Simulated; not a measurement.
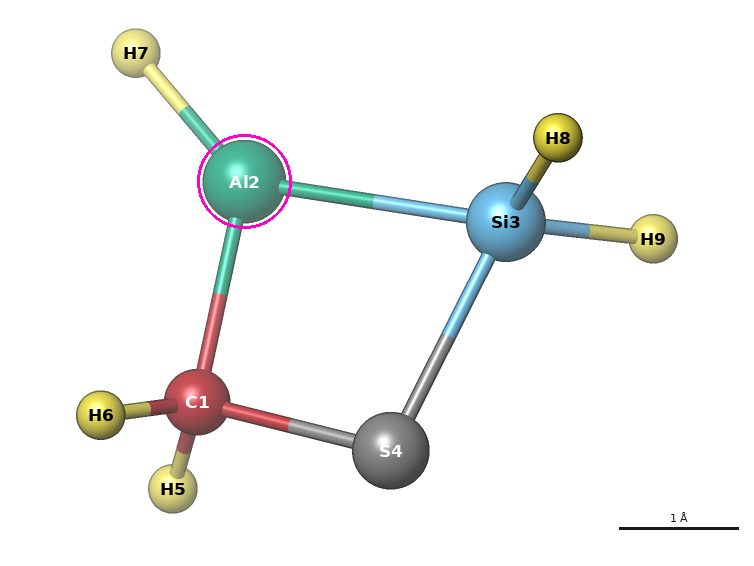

Orthographic view. Atoms fade into the background with distance from the viewer. Computed geometry: PBE-D4/def2-SVP optimisation. No frequency run is at hand to confirm it as a minimum.

Question: Name the neighbours of the circled atom.

Answer: The circled atom is Al2; it is bonded to C1, Si3, H7.

Question: Of C1 and H6, which is nearer the viewer?

Answer: H6; the bond to C1 points away from the viewer, so it looks shorter than its 1.11 Å.

Question: Which atom is farthest from the viewer?

Answer: H7, 1.4 Å behind the mean position.

Question: Which atom is nearest the viewer?

Answer: H8, 1.6 Å in front of the mean position.

Cost: the calculation behind this (9 atoms in its input) took 26 s of wall time on 2 threads of Intel Xeon Platinum 8259CL. The host was shared with other jobs. The program was a development build.
